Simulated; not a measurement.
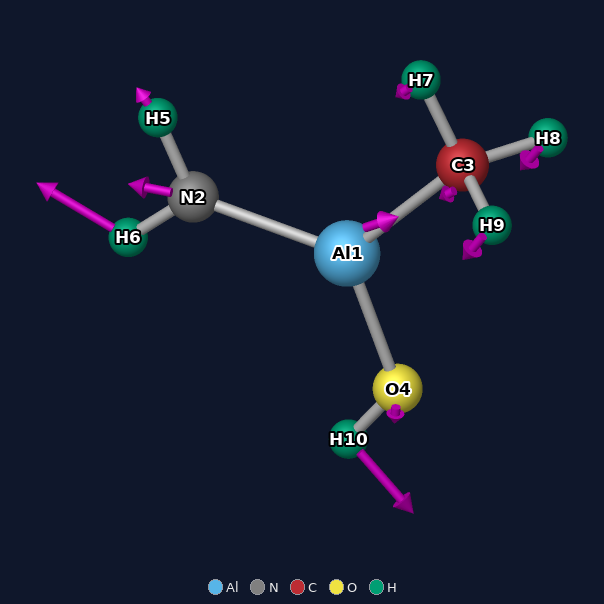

The arrows show one normal mode. Harmonic vibrations computed with RKS PBE0-D4/def2-TZVP at a stationary point of the same level.

### Estimate its harmonic wavenumber.

827 cm⁻¹; it is mode 13 of 24 counted from the lowest.

Timing: the PBE0-D4/def2-TZVP vibrational analysis behind this (10 atoms in its input) took 78 s of wall time on 4 threads (processor not recorded). The program was a development build.
